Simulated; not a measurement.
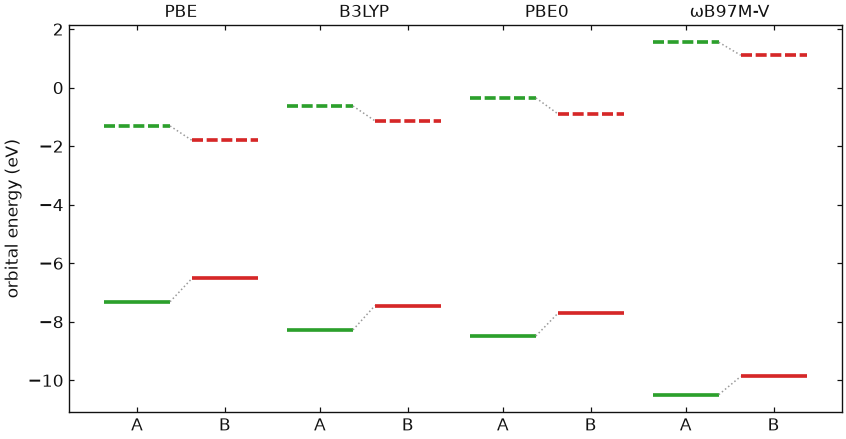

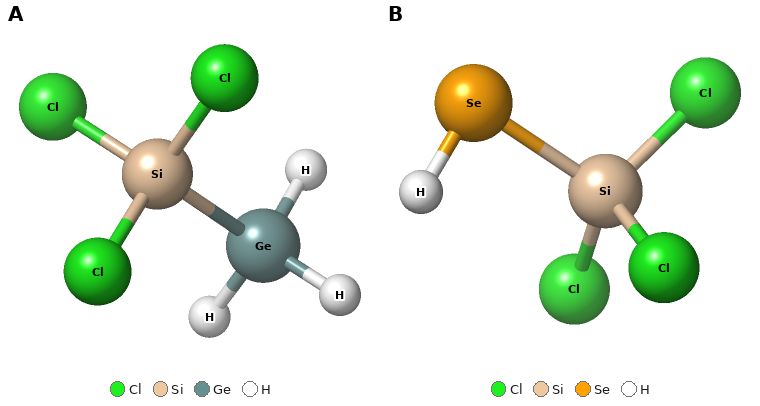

One change: A, GeSiH₃Cl₃ (SMILES Cl[Si](Cl)(Cl)[GeH3]), becomes B, SiHSeCl₃ (SMILES Cl[Si](Cl)(Cl)[SeH]). GeH₃ on Si is replaced by SeH. HOMO (solid) and LUMO (dashed) computed in def2-TZVPP at PBE0-D4/def2-TZVP geometries, both minima by their frequencies, gas phase. Empty levels above zero depend strongly on the basis.

Question: What does the change do to HOMO and LUMO?

Answer: PBE: the HOMO rises by 0.80 eV, the LUMO falls by 0.49 eV, and the separation goes from 6.01 to 4.71 eV. B3LYP: the HOMO rises by 0.83 eV, the LUMO falls by 0.51 eV, and the separation goes from 7.65 to 6.32 eV. PBE0: the HOMO rises by 0.77 eV, the LUMO falls by 0.54 eV, and the separation goes from 8.14 to 6.82 eV. ωB97M-V: the HOMO rises by 0.62 eV, the LUMO falls by 0.44 eV, and the separation goes from 12.04 to 10.97 eV.

Question: Do the functionals agree on the effect?

Answer: They agree on the direction for both levels; the HOMO shift lies between 0.62 and 0.83 eV and the LUMO shift between −0.54 and −0.44 eV, while the separations themselves differ by up to 6.3 eV between functionals.
